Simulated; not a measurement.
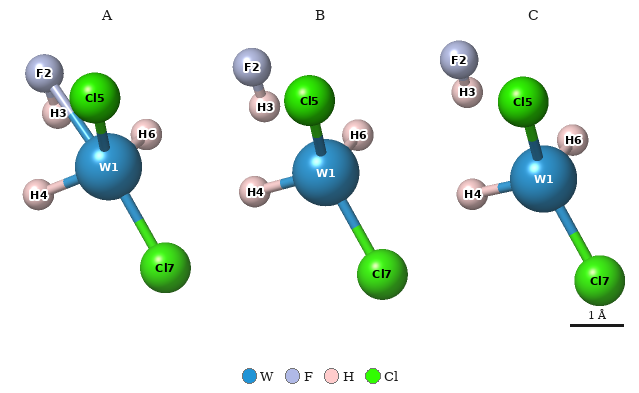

3 geometries from one relaxation of WH₃Cl₂F, in shuffled order. The picture is a ball-and-stick view, seen from a free direction.

The run was meant to prepare an end point of a later path (reaction) calculation, from a guessed geometry; whether the relaxed structure still is that end point isn't judged here.

These are results of RKS PBE/def2-SVP, not measurements. Set-up: no spin polarisation; force threshold 0.03 eV/Å; at most 50 steps.

Put them in the order of the run, from the start to the converged end.

C, B, A. They are steps 0, 2, 8, at +0.188 eV, +0.073 eV relative to the last. The energy falls by 0.188 eV in 7 accepted moves (8 points after the start). The largest force component goes from 0.38 to 0.028 eV/Å. The line search rejected the trial step at point 4 of the run, counted from 0. H3 moves most after the best rigid fit: 0.57 Å. By element the largest moves are H 0.57 Å, F 0.41 Å, W 0.34 Å, Cl 0.30 Å. Some distances before and after: W1–H3 2.913 → 2.041 Å, W1–F2 3.046 → 2.312 Å, F2–H3 0.934 → 1.029 Å, W1–Cl5 2.238 → 2.271 Å. New bonds form, among them: W1–F2 (3.05 → 2.31 Å). Among the angles between lasting bonds that change: Cl5–W1–Cl7 129.7° → 120.4°, H4–W1–H6 82.2° → 90.6°, H4–W1–Cl5 113.0° → 121.3°. The run took 9.7 s on 2 threads of AMD EPYC 9R45 96-Core Processor (Zen 5), on a shared host, peak memory 0.16 GiB.
